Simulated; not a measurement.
# CH12O8: molecular dynamics (part 1 of 2)

System: CH12O8 (disordered cell, 21 atoms in the cell).
Method: DFT PBE, scalar-relativistic, plane waves, PAW, no spin polarisation.

It belongs to a series of runs on one base structure; here: dynamics from the last frame of the run before. Figures and captions count atoms from 1; the log counts them from 0 in places.

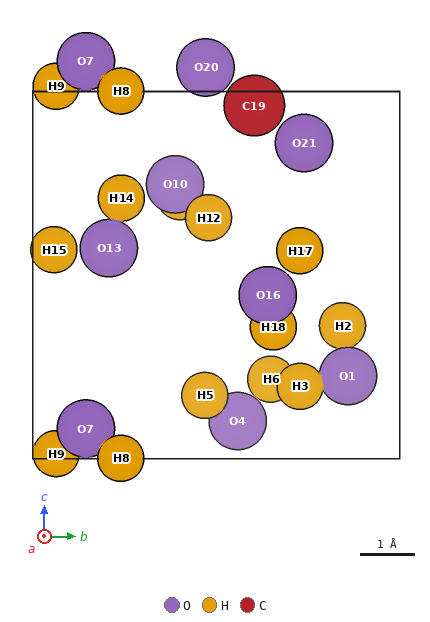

*The structure as given in the input (spheres-only view of the cell of the calculation, along the a axis; atoms are numbered from 1 in the order of the input).*

## Input
```yaml
crystal:
  lattice:
    - [6.838479, 0.0, 0.0]
    - [0.0, 6.838479, 0.0]
    - [0.0, 0.0, 6.838479]
  atoms:
    - { symbol: O, position: [0.31947006, 0.85879581, 0.22534254] }
    - { symbol: H, position: [0.28261603, 0.84374449, 0.36232007] }
    - { symbol: H, position: [0.34188354, 0.72822037, 0.19721458] }
    - { symbol: O, position: [0.07220302, 0.55844099, 0.10279732] }
    - { symbol: H, position: [0.14786695, 0.468859, 0.17246993] }
    - { symbol: H, position: [0.0501117, 0.64825328, 0.21673545] }
    - { symbol: O, position: [0.92293448, 0.14519201, 1.08227156] }
    - { symbol: H, position: [0.97501647, 0.24012193, 1.00124474] }
    - { symbol: H, position: [0.83397181, 0.06421244, 1.01416538] }
    - { symbol: O, position: [0.23294766, 0.38794524, 0.74714241] }
    - { symbol: H, position: [0.09167385, 0.40139595, 0.71351665] }
    - { symbol: H, position: [0.30372404, 0.47900948, 0.65633886] }
    - { symbol: O, position: [0.60087517, 0.20761077, 0.57345199] }
    - { symbol: H, position: [0.5848894, 0.24162761, 0.70972245] }
    - { symbol: H, position: [0.58338168, 0.05799706, 0.56935629] }
    - { symbol: O, position: [0.88395806, 0.64008284, 0.44500619] }
    - { symbol: H, position: [0.85230851, 0.72736057, 0.56653068] }
    - { symbol: H, position: [0.76325111, 0.65543902, 0.35905101] }
    - { symbol: C, position: [0.72845967, 0.6035812, -0.03832315] }
    - { symbol: O, position: [0.68425916, 0.470848, 0.0652964] }
    - { symbol: O, position: [0.78884751, 0.73895818, -0.14035735] }
basis:
  ecutwfc: 420.0
kpoints:
  mp_grid: { grid: [1, 1, 1] }
hamiltonian:
  xc: pbe
scf:
  occupations: { method: fermi_dirac, width: 0.05 }
  lower_state_search: "off"
md:
  timestep: 0.5
  n_steps: 400
  ensemble: nve
  temperature: 1500.0
  initial_velocities: maxwell_boltzmann
  seed: 764634
```

Run as:
```bash
dft run input.yaml --threads 1 --pin off --max-ram 3072MiB --backend cpu --events-out ev --progress --plain --runs-dir out
```

## The program's output
```
Warning: md: disabling space-group detection — thermal motion breaks the input geometry's symmetry, so no spatial operation reduces the k-mesh or symmetrises the density; time reversal is kept, so that k and −k are solved as one point where they differ and the mesh holds both, and exact exchange and, on two spinor components, a DFT+U term hold to it where the run has them: on two components no moment then forms, and a state that bears one, which a typed moment (crystal.atoms[].spin; refused beside efield: under a hybrid functional) reaches, can lie lower, under hf by electronvolts; crystal.symmetry.detect: false (a key that needs symmetry detection or time reversal refuses this as the deck is read) with time_reversal: false beside it drops time reversal too
Engine: dft, x86_64-unknown-linux-gnu
Pseudopotentials: kind: paw
Pseudopotential: O, paw, valence charge 6, recommended cutoff 420 eV (normal), O.paw
Pseudopotential: H, paw, valence charge 1, recommended cutoff 420 eV (normal), H.paw
Pseudopotential: C, paw, valence charge 4, recommended cutoff 420 eV (normal), C.paw
Functional definition: PBE
  parameter kappa = 0.804
  parameter beta = 0.06672455060314922
  exchange = pbe_x(kappa = kappa, mu = beta*pi^2/3)
  correlation = pbe_c(beta = beta)
Crystal: 21 atoms, lattice volume = 319.800 Å³
Basis set: ecut = 420 eV, 6235 PW (Γ), exchange–correlation on 96×96×96 points (8 copies of the dense FFT grid, shifted against one another)
Bands: 53, of which v1, the nominal top of the filled ones, is band 32 counted from 1 (31 counted from 0)
Symmetry: 1 space group operations
k-points: 1
Non-local potential: O, projectors of the file, l = 0: 2, l = 1: 2, l = 2: 1
Non-local potential: H, projectors of the file, l = 0: 2, l = 1: 1
Non-local potential: C, projectors of the file, l = 0: 2, l = 1: 2, l = 2: 1
PAW form: soft (Blöchl's): semilocal exchange-correlation on the pseudo side does not see the compensation charge
PAW one-centre angular grid: O, 110 points (default); XC on 64 Gauss nodes
PAW one-centre angular grid: H, 110 points (default); XC on 64 Gauss nodes
PAW one-centre angular grid: C, 110 points (default); XC on 64 Gauss nodes
Initial density: superposition of atomic densities (neutral atoms: chi_scale 0, normalization atom), corrected by the library's trained network
Initial wavefunctions: pseudopotential atomic-orbital guess
Functional: x = pbe(κ = 0.804, μ = 0.2195149727645171), c = pbe(β = 0.06672455060314922)
SCF iter   1: F=—  HF=-4979.397879 eV  |F-HF|=—  |Δ(HF+E_count)|=         —  Δρ=3.54e-3  dr2=5.01e-2  ethr=1.77e-3  ⟨swp⟩=6.0  Hψ=248  notcnv=0  defer=11
preconditioner: auto → Resta (q_TF=auto, 2.087 Å⁻¹)  ε∞=2.1  [insulator: Δε(μ)=3.683 eV  Ē_g=15.650 eV  σ=0.050 eV  W_gap=1.00  n_scr=56 (ndim 8)  ℏωp=16.3 eV  f_vac=0.391  D(μ)=0.00/eV (n_scr^D=0)  ε∞_Penn≈2.1  vacuum switching on, ρ_ref=1.8e-2 e/Å³]
SCF iter   2: F=—  HF=-4979.378060 eV  |F-HF|=—  |Δ(HF+E_count)|=   1.98e-2  Δρ=2.14e-3  dr2=1.27e-2  ethr=7.82e-5  ⟨swp⟩=2.0  Hψ=91  notcnv=0  defer=15
SCF iter   3: F=—  HF=-4979.374791 eV  |F-HF|=—  |Δ(HF+E_count)|=   3.27e-3  Δρ=1.46e-3  dr2=7.23e-3  ethr=1.98e-5  ⟨swp⟩=2.0  Hψ=76  notcnv=0  defer=15
SCF iter   4: F=—  HF=-4979.372828 eV  |F-HF|=—  |Δ(HF+E_count)|=   1.96e-3  Δρ=4.23e-4  dr2=4.97e-4  ethr=1.13e-5  ⟨swp⟩=2.0  Hψ=73  notcnv=0  defer=15
SCF iter   5: F=—  HF=-4979.372718 eV  |F-HF|=—  |Δ(HF+E_count)|=   1.10e-4  Δρ=1.42e-4  dr2=4.25e-5  ethr=7.76e-7  ⟨swp⟩=2.0  Hψ=61  notcnv=0  defer=15
SCF iter   6: F=—  HF=-4979.372694 eV  |F-HF|=—  |Δ(HF+E_count)|=   2.44e-5  Δρ=4.42e-5  dr2=3.40e-6  ethr=6.64e-8  ⟨swp⟩=2.0  Hψ=69  notcnv=0  defer=15
SCF iter   7: F=—  HF=-4979.372682 eV  |F-HF|=—  |Δ(HF+E_count)|=   1.21e-5  Δρ=2.00e-5  dr2=7.64e-7  ethr=5.31e-9  ⟨swp⟩=2.0  Hψ=70  notcnv=0  defer=15
SCF iter   8: F=-4979.372682 eV  HF=-4979.372682 eV  |F-HF|=5.14e-9  |Δ(HF+E_count)|=   5.09e-8  Δρ=3.56e-6  dr2=1.90e-8  ethr=3.28e-11  ⟨swp⟩=4.0  Hψ=197  notcnv=0
SCF 1 converged in 8 iterations: F = -4979.372682 eV  dr2 = 1.90e-8
  greatest PAW one-centre occupation: 0.886 electrons in one spin orbital (limit 2), on the O atom at site 19 (counted from 0), in its partial waves of l = 0
md step     0: t =     0.00 fs  T =  1500.0 K  F+E_penalty+E_count = -4979.37268203 eV  E_kin = 3.877800 eV  conserved = -4975.49488206 eV  (8 SCF iters)
Initial density: handed on by an earlier stage of this run
Initial wavefunctions: those handed on with the density
iter 1 solved again at ethr=4.28e-5 eV; its pass at ethr=3.10e-3 eV (dr2=2.74e-2 eV) is discarded
SCF iter   1: F=—  HF=-4979.295872 eV  |F-HF|=—  |Δ(HF+E_count)|=         —  Δρ=4.69e-3  dr2=2.70e-2  ethr=4.28e-5  ⟨swp⟩=5.0  Hψ=263  notcnv=0
preconditioner: auto → Resta (q_TF=auto, 2.087 Å⁻¹)  ε∞=2.1  [insulator: Δε(μ)=3.473 eV  Ē_g=15.102 eV  σ=0.050 eV  W_gap=1.00  n_scr=56 (ndim 8)  ℏωp=16.1 eV  f_vac=0.394  D(μ)=0.00/eV (n_scr^D=0)  ε∞_Penn≈2.1]
SCF iter   2: F=—  HF=-4979.293079 eV  |F-HF|=—  |Δ(HF+E_count)|=   2.79e-3  Δρ=2.19e-3  dr2=4.55e-3  ethr=4.21e-5  ⟨swp⟩=2.0  Hψ=92  notcnv=0
SCF iter   3: F=—  HF=-4979.293531 eV  |F-HF|=—  |Δ(HF+E_count)|=   4.53e-4  Δρ=8.72e-4  dr2=9.32e-4  ethr=7.12e-6  ⟨swp⟩=2.0  Hψ=75  notcnv=0
SCF iter   4: F=—  HF=-4979.293684 eV  |F-HF|=—  |Δ(HF+E_count)|=   1.52e-4  Δρ=1.37e-4  dr2=4.73e-5  ethr=1.46e-6  ⟨swp⟩=3.0  Hψ=91  notcnv=0
SCF iter   5: F=—  HF=-4979.293660 eV  |F-HF|=—  |Δ(HF+E_count)|=   2.32e-5  Δρ=1.16e-4  dr2=4.12e-5  ethr=7.39e-8  ⟨swp⟩=2.0  Hψ=84  notcnv=0
SCF iter   6: F=—  HF=-4979.293652 eV  |F-HF|=—  |Δ(HF+E_count)|=   8.10e-6  Δρ=2.99e-5  dr2=3.16e-6  ethr=6.44e-8  ⟨swp⟩=2.0  Hψ=75  notcnv=0
SCF iter   7: F=—  HF=-4979.293654 eV  |F-HF|=—  |Δ(HF+E_count)|=   1.46e-6  Δρ=2.25e-5  dr2=1.54e-6  ethr=4.94e-9  ⟨swp⟩=2.0  Hψ=85  notcnv=0
SCF iter   8: F=—  HF=-4979.293654 eV  |F-HF|=—  |Δ(HF+E_count)|=   2.45e-7  Δρ=3.88e-6  dr2=4.10e-8  ethr=2.41e-9  ⟨swp⟩=3.0  Hψ=85  notcnv=0
SCF iter   9: F=-4979.293654 eV  HF=-4979.293654 eV  |F-HF|=6.03e-9  |Δ(HF+E_count)|=   4.91e-9  Δρ=1.90e-6  dr2=9.04e-9  ethr=3.28e-11  ⟨swp⟩=4.0  Hψ=145  notcnv=0
SCF 2 converged in 9 iterations: F = -4979.293654 eV  dr2 = 9.04e-9
md step     1: t =     0.50 fs  T =  1469.4 K  F+E_penalty+E_count = -4979.29365357 eV  E_kin = 3.798591 eV  conserved = -4975.49506216 eV  (9 SCF iters)
[... from here on the SCF iterations and repeated set-up lines of each step are left out, up to the last step ...]
md step     2: t =     1.00 fs  T =  1437.4 K  F+E_penalty+E_count = -4979.21103647 eV  E_kin = 3.716088 eV  conserved = -4975.49494850 eV  (9 SCF iters)
md step     3: t =     1.50 fs  T =  1404.7 K  F+E_penalty+E_count = -4979.12650174 eV  E_kin = 3.631357 eV  conserved = -4975.49514434 eV  (9 SCF iters)
md step     4: t =     2.00 fs  T =  1370.6 K  F+E_penalty+E_count = -4979.03850797 eV  E_kin = 3.543207 eV  conserved = -4975.49530096 eV  (9 SCF iters)
md step     5: t =     2.50 fs  T =  1335.4 K  F+E_penalty+E_count = -4978.94702563 eV  E_kin = 3.452326 eV  conserved = -4975.49469916 eV  (6 SCF iters)
md step     6: t =     3.00 fs  T =  1303.2 K  F+E_penalty+E_count = -4978.86259393 eV  E_kin = 3.368952 eV  conserved = -4975.49364202 eV  (5 SCF iters)
md step     7: t =     3.50 fs  T =  1279.9 K  F+E_penalty+E_count = -4978.80190266 eV  E_kin = 3.308778 eV  conserved = -4975.49312435 eV  (5 SCF iters)
md step     8: t =     4.00 fs  T =  1269.0 K  F+E_penalty+E_count = -4978.77403327 eV  E_kin = 3.280555 eV  conserved = -4975.49347822 eV  (5 SCF iters)
md step     9: t =     4.50 fs  T =  1269.4 K  F+E_penalty+E_count = -4978.77572530 eV  E_kin = 3.281737 eV  conserved = -4975.49398821 eV  (5 SCF iters)
md step    10: t =     5.00 fs  T =  1279.4 K  F+E_penalty+E_count = -4978.80133306 eV  E_kin = 3.307611 eV  conserved = -4975.49372223 eV  (9 SCF iters)
md step    11: t =     5.50 fs  T =  1300.7 K  F+E_penalty+E_count = -4978.85530792 eV  E_kin = 3.362486 eV  conserved = -4975.49282184 eV  (5 SCF iters)
md step    12: t =     6.00 fs  T =  1336.9 K  F+E_penalty+E_count = -4978.94897296 eV  E_kin = 3.456077 eV  conserved = -4975.49289629 eV  (5 SCF iters)
md step    13: t =     6.50 fs  T =  1386.1 K  F+E_penalty+E_count = -4979.07829139 eV  E_kin = 3.583421 eV  conserved = -4975.49487030 eV  (5 SCF iters)
md step    14: t =     7.00 fs  T =  1437.3 K  F+E_penalty+E_count = -4979.21252778 eV  E_kin = 3.715594 eV  conserved = -4975.49693395 eV  (6 SCF iters)
md step    15: t =     7.50 fs  T =  1478.7 K  F+E_penalty+E_count = -4979.31940674 eV  E_kin = 3.822633 eV  conserved = -4975.49677394 eV  (6 SCF iters)
md step    16: t =     8.00 fs  T =  1509.4 K  F+E_penalty+E_count = -4979.39684071 eV  E_kin = 3.901999 eV  conserved = -4975.49484185 eV  (6 SCF iters)
md step    17: t =     8.50 fs  T =  1537.3 K  F+E_penalty+E_count = -4979.46782153 eV  E_kin = 3.974340 eV  conserved = -4975.49348141 eV  (6 SCF iters)
md step    18: t =     9.00 fs  T =  1568.7 K  F+E_penalty+E_count = -4979.54917883 eV  E_kin = 4.055518 eV  conserved = -4975.49366093 eV  (6 SCF iters)
md step    19: t =     9.50 fs  T =  1602.5 K  F+E_penalty+E_count = -4979.63719318 eV  E_kin = 4.142687 eV  conserved = -4975.49450616 eV  (6 SCF iters)
md step    20: t =    10.00 fs  T =  1633.4 K  F+E_penalty+E_count = -4979.71810847 eV  E_kin = 4.222667 eV  conserved = -4975.49544162 eV  (10 SCF iters)
md step    21: t =    10.50 fs  T =  1655.9 K  F+E_penalty+E_count = -4979.77737151 eV  E_kin = 4.280847 eV  conserved = -4975.49652476 eV  (6 SCF iters)
md step    22: t =    11.00 fs  T =  1664.8 K  F+E_penalty+E_count = -4979.80118047 eV  E_kin = 4.303914 eV  conserved = -4975.49726646 eV  (5 SCF iters)
md step    23: t =    11.50 fs  T =  1657.9 K  F+E_penalty+E_count = -4979.78296816 eV  E_kin = 4.285929 eV  conserved = -4975.49703941 eV  (5 SCF iters)
md step    24: t =    12.00 fs  T =  1637.9 K  F+E_penalty+E_count = -4979.73032239 eV  E_kin = 4.234171 eV  conserved = -4975.49615184 eV  (6 SCF iters)
md step    25: t =    12.50 fs  T =  1610.8 K  F+E_penalty+E_count = -4979.65974559 eV  E_kin = 4.164234 eV  conserved = -4975.49551174 eV  (5 SCF iters)
md step    26: t =    13.00 fs  T =  1581.4 K  F+E_penalty+E_count = -4979.58373320 eV  E_kin = 4.088139 eV  conserved = -4975.49559377 eV  (5 SCF iters)
md step    27: t =    13.50 fs  T =  1550.5 K  F+E_penalty+E_count = -4979.50426843 eV  E_kin = 4.008284 eV  conserved = -4975.49598411 eV  (5 SCF iters)
md step    28: t =    14.00 fs  T =  1517.8 K  F+E_penalty+E_count = -4979.41936682 eV  E_kin = 3.923738 eV  conserved = -4975.49562876 eV  (5 SCF iters)
md step    29: t =    14.50 fs  T =  1486.9 K  F+E_penalty+E_count = -4979.33801663 eV  E_kin = 3.844012 eV  conserved = -4975.49400481 eV  (5 SCF iters)
md step    30: t =    15.00 fs  T =  1467.2 K  F+E_penalty+E_count = -4979.28558486 eV  E_kin = 3.792957 eV  conserved = -4975.49262825 eV  (8 SCF iters)
md step    31: t =    15.50 fs  T =  1464.9 K  F+E_penalty+E_count = -4979.28094806 eV  E_kin = 3.787092 eV  conserved = -4975.49385633 eV  (5 SCF iters)
md step    32: t =    16.00 fs  T =  1472.9 K  F+E_penalty+E_count = -4979.30479676 eV  E_kin = 3.807653 eV  conserved = -4975.49714334 eV  (5 SCF iters)
md step    33: t =    16.50 fs  T =  1473.4 K  F+E_penalty+E_count = -4979.30815143 eV  E_kin = 3.809017 eV  conserved = -4975.49913473 eV  (5 SCF iters)
md step    34: t =    17.00 fs  T =  1454.7 K  F+E_penalty+E_count = -4979.25876102 eV  E_kin = 3.760639 eV  conserved = -4975.49812248 eV  (5 SCF iters)
md step    35: t =    17.50 fs  T =  1419.8 K  F+E_penalty+E_count = -4979.16637880 eV  E_kin = 3.670481 eV  conserved = -4975.49589768 eV  (5 SCF iters)
md step    36: t =    18.00 fs  T =  1379.2 K  F+E_penalty+E_count = -4979.06037053 eV  E_kin = 3.565447 eV  conserved = -4975.49492357 eV  (5 SCF iters)
md step    37: t =    18.50 fs  T =  1339.1 K  F+E_penalty+E_count = -4978.95681426 eV  E_kin = 3.461763 eV  conserved = -4975.49505078 eV  (5 SCF iters)
md step    38: t =    19.00 fs  T =  1301.7 K  F+E_penalty+E_count = -4978.85944418 eV  E_kin = 3.365225 eV  conserved = -4975.49421947 eV  (5 SCF iters)
md step    39: t =    19.50 fs  T =  1273.9 K  F+E_penalty+E_count = -4978.78540297 eV  E_kin = 3.293367 eV  conserved = -4975.49203552 eV  (5 SCF iters)
md step    40: t =    20.00 fs  T =  1267.8 K  F+E_penalty+E_count = -4978.76842426 eV  E_kin = 3.277541 eV  conserved = -4975.49088298 eV  (8 SCF iters)
md step    41: t =    20.50 fs  T =  1289.3 K  F+E_penalty+E_count = -4978.82558318 eV  E_kin = 3.333085 eV  conserved = -4975.49249805 eV  (6 SCF iters)
md step    42: t =    21.00 fs  T =  1329.9 K  F+E_penalty+E_count = -4978.93348403 eV  E_kin = 3.438056 eV  conserved = -4975.49542796 eV  (5 SCF iters)
md step    43: t =    21.50 fs  T =  1373.1 K  F+E_penalty+E_count = -4979.04731450 eV  E_kin = 3.549789 eV  conserved = -4975.49752509 eV  (5 SCF iters)
md step    44: t =    22.00 fs  T =  1405.5 K  F+E_penalty+E_count = -4979.13178099 eV  E_kin = 3.633417 eV  conserved = -4975.49836402 eV  (5 SCF iters)
md step    45: t =    22.50 fs  T =  1420.4 K  F+E_penalty+E_count = -4979.17051161 eV  E_kin = 3.672140 eV  conserved = -4975.49837140 eV  (5 SCF iters)
md step    46: t =    23.00 fs  T =  1417.7 K  F+E_penalty+E_count = -4979.16243746 eV  E_kin = 3.665001 eV  conserved = -4975.49743679 eV  (5 SCF iters)
md step    47: t =    23.50 fs  T =  1403.4 K  F+E_penalty+E_count = -4979.12333677 eV  E_kin = 3.628181 eV  conserved = -4975.49515578 eV  (5 SCF iters)
md step    48: t =    24.00 fs  T =  1391.1 K  F+E_penalty+E_count = -4979.08890345 eV  E_kin = 3.596387 eV  conserved = -4975.49251676 eV  (5 SCF iters)
md step    49: t =    24.50 fs  T =  1394.6 K  F+E_penalty+E_count = -4979.09748062 eV  E_kin = 3.605318 eV  conserved = -4975.49216310 eV  (5 SCF iters)
md step    50: t =    25.00 fs  T =  1415.0 K  F+E_penalty+E_count = -4979.15291690 eV  E_kin = 3.657988 eV  conserved = -4975.49492888 eV  (9 SCF iters)
md step    51: t =    25.50 fs  T =  1437.7 K  F+E_penalty+E_count = -4979.21449159 eV  E_kin = 3.716636 eV  conserved = -4975.49785527 eV  (6 SCF iters)
md step    52: t =    26.00 fs  T =  1446.5 K  F+E_penalty+E_count = -4979.23776220 eV  E_kin = 3.739597 eV  conserved = -4975.49816557 eV  (5 SCF iters)
md step    53: t =    26.50 fs  T =  1438.0 K  F+E_penalty+E_count = -4979.21405487 eV  E_kin = 3.717457 eV  conserved = -4975.49659747 eV  (5 SCF iters)
md step    54: t =    27.00 fs  T =  1418.6 K  F+E_penalty+E_count = -4979.16283643 eV  E_kin = 3.667462 eV  conserved = -4975.49537395 eV  (6 SCF iters)
md step    55: t =    27.50 fs  T =  1395.2 K  F+E_penalty+E_count = -4979.10183287 eV  E_kin = 3.606784 eV  conserved = -4975.49504849 eV  (6 SCF iters)
md step    56: t =    28.00 fs  T =  1370.6 K  F+E_penalty+E_count = -4979.03788256 eV  E_kin = 3.543336 eV  conserved = -4975.49454618 eV  (5 SCF iters)
md step    57: t =    28.50 fs  T =  1348.8 K  F+E_penalty+E_count = -4978.98013457 eV  E_kin = 3.486934 eV  conserved = -4975.49320058 eV  (6 SCF iters)
md step    58: t =    29.00 fs  T =  1336.9 K  F+E_penalty+E_count = -4978.94822806 eV  E_kin = 3.456239 eV  conserved = -4975.49198886 eV  (5 SCF iters)
md step    59: t =    29.50 fs  T =  1340.7 K  F+E_penalty+E_count = -4978.95839987 eV  E_kin = 3.465871 eV  conserved = -4975.49252889 eV  (6 SCF iters)
md step    60: t =    30.00 fs  T =  1356.7 K  F+E_penalty+E_count = -4979.00207627 eV  E_kin = 3.507352 eV  conserved = -4975.49472447 eV  (9 SCF iters)
md step    61: t =    30.50 fs  T =  1373.3 K  F+E_penalty+E_count = -4979.04727755 eV  E_kin = 3.550353 eV  conserved = -4975.49692453 eV  (6 SCF iters)
md step    62: t =    31.00 fs  T =  1378.2 K  F+E_penalty+E_count = -4979.06102019 eV  E_kin = 3.562883 eV  conserved = -4975.49813726 eV  (5 SCF iters)
md step    63: t =    31.50 fs  T =  1364.0 K  F+E_penalty+E_count = -4979.02465048 eV  E_kin = 3.526275 eV  conserved = -4975.49837520 eV  (5 SCF iters)
md step    64: t =    32.00 fs  T =  1330.1 K  F+E_penalty+E_count = -4978.93598326 eV  E_kin = 3.438495 eV  conserved = -4975.49748781 eV  (5 SCF iters)
md step    65: t =    32.50 fs  T =  1283.3 K  F+E_penalty+E_count = -4978.81255530 eV  E_kin = 3.317662 eV  conserved = -4975.49489327 eV  (6 SCF iters)
md step    66: t =    33.00 fs  T =  1240.4 K  F+E_penalty+E_count = -4978.69795712 eV  E_kin = 3.206736 eV  conserved = -4975.49122097 eV  (6 SCF iters)
md step    6
[...]
SCF iter   1: F=—  HF=-4979.399531 eV  |F-HF|=—  |Δ(HF+E_count)|=         —  Δρ=4.83e-3  dr2=3.79e-2  ethr=5.93e-5  ⟨swp⟩=4.0  Hψ=295  notcnv=0
preconditioner: auto → Resta (q_TF=auto, 2.087 Å⁻¹)  ε∞=2.1  [insulator: Δε(μ)=3.245 eV  Ē_g=15.546 eV  σ=0.050 eV  W_gap=1.00  n_scr=56 (ndim 8)  ℏωp=16.3 eV  f_vac=0.399  D(μ)=0.00/eV (n_scr^D=0)  ε∞_Penn≈2.1  vacuum switching on, ρ_ref=1.8e-2 e/Å³]
SCF iter   2: F=—  HF=-4979.393125 eV  |F-HF|=—  |Δ(HF+E_count)|=   6.41e-3  Δρ=2.04e-3  dr2=5.23e-3  ethr=5.93e-5  ⟨swp⟩=2.0  Hψ=101  notcnv=0
SCF iter   3: F=—  HF=-4979.392830 eV  |F-HF|=—  |Δ(HF+E_count)|=   2.95e-4  Δρ=9.72e-4  dr2=9.81e-4  ethr=8.18e-6  ⟨swp⟩=2.0  Hψ=73  notcnv=0
SCF iter   4: F=—  HF=-4979.393034 eV  |F-HF|=—  |Δ(HF+E_count)|=   2.04e-4  Δρ=4.40e-4  dr2=2.34e-4  ethr=1.53e-6  ⟨swp⟩=2.0  Hψ=55  notcnv=0
SCF iter   5: F=—  HF=-4979.393075 eV  |F-HF|=—  |Δ(HF+E_count)|=   4.10e-5  Δρ=1.16e-4  dr2=2.18e-5  ethr=3.65e-7  ⟨swp⟩=2.0  Hψ=80  notcnv=0
SCF iter   6: F=—  HF=-4979.393153 eV  |F-HF|=—  |Δ(HF+E_count)|=   7.79e-5  Δρ=2.59e-5  dr2=1.81e-6  ethr=3.41e-8  ⟨swp⟩=2.0  Hψ=77  notcnv=0
SCF iter   7: F=—  HF=-4979.393134 eV  |F-HF|=—  |Δ(HF+E_count)|=   1.82e-5  Δρ=1.21e-5  dr2=3.63e-7  ethr=2.83e-9  ⟨swp⟩=2.0  Hψ=84  notcnv=0
SCF iter   8: F=—  HF=-4979.393134 eV  |F-HF|=—  |Δ(HF+E_count)|=   5.25e-8  Δρ=6.66e-6  dr2=1.19e-7  ethr=5.67e-10  ⟨swp⟩=2.0  Hψ=77  notcnv=0
SCF iter   9: F=-4979.393134 eV  HF=-4979.393134 eV  |F-HF|=4.36e-10  |Δ(HF+E_count)|=   1.01e-8  Δρ=1.17e-6  dr2=3.02e-9  ethr=3.28e-11  ⟨swp⟩=4.0  Hψ=186  notcnv=0
SCF 401 converged in 9 iterations: F = -4979.393134 eV  dr2 = 3.02e-9
md step   400: t =   200.00 fs  T =  1507.4 K  F+E_penalty+E_count = -4979.39313447 eV  E_kin = 3.896885 eV  conserved = -4975.49624989 eV  (9 SCF iters)
```

Timing: the PBE dynamics run behind this (21 atoms in its input) needed 6.5 min of wall time on one thread of AMD EPYC 7B13 (Zen 3), with a peak memory of 0.44 GiB. The host was shared with other jobs. The program was a development build.
